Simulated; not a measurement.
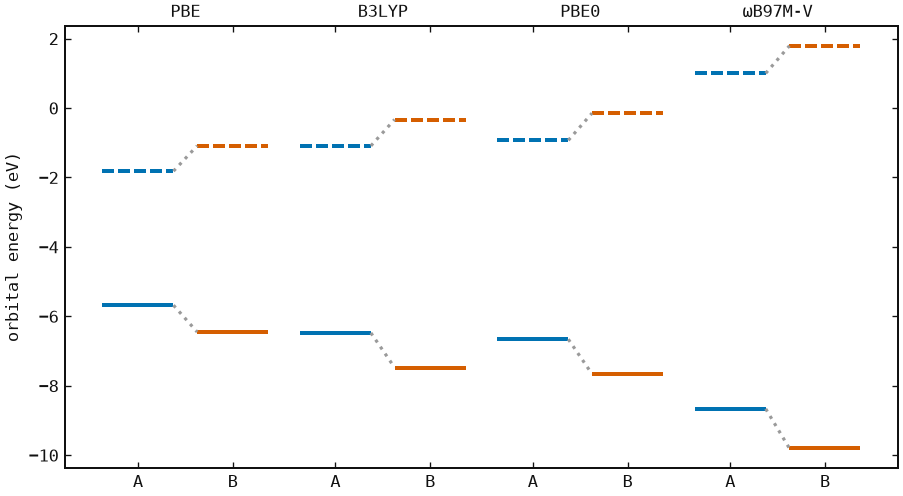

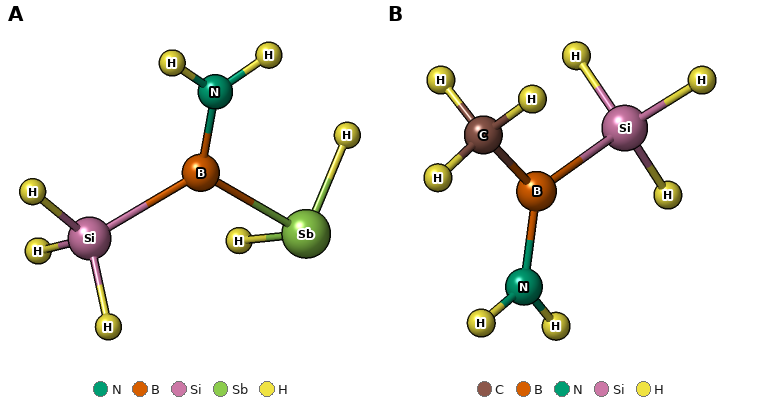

One change: A, BSiSbNH₇ (SMILES N[B]([SiH3])[SbH2]), becomes B, CH₈BNSi (SMILES CB(N)[SiH3]). SbH₂ on B is replaced by CH₃. HOMO (solid) and LUMO (dashed) computed in def2-TZVPP at PBE0-D4/def2-TZVP geometries, both minima by their frequencies, gas phase. Empty levels above zero depend strongly on the basis.

**What does the change do to HOMO and LUMO?**

PBE: the HOMO falls by 0.77 eV, the LUMO rises by 0.73 eV, and the separation goes from 3.86 to 5.36 eV. B3LYP: the HOMO falls by 1.00 eV, the LUMO rises by 0.76 eV, and the separation goes from 5.39 to 7.15 eV. PBE0: the HOMO falls by 1.00 eV, the LUMO rises by 0.78 eV, and the separation goes from 5.73 to 7.51 eV. ωB97M-V: the HOMO falls by 1.14 eV, the LUMO rises by 0.79 eV, and the separation goes from 9.67 to 11.60 eV.

**Do the functionals agree on the effect?**

They agree on the direction for both levels; the HOMO shift lies between −1.14 and −0.77 eV and the LUMO shift between 0.73 and 0.79 eV, while the separations themselves differ by up to 6.2 eV between functionals.

Note: core potentials past krypton; spin-orbit coupling is left out, and with Sb it can shift these values.
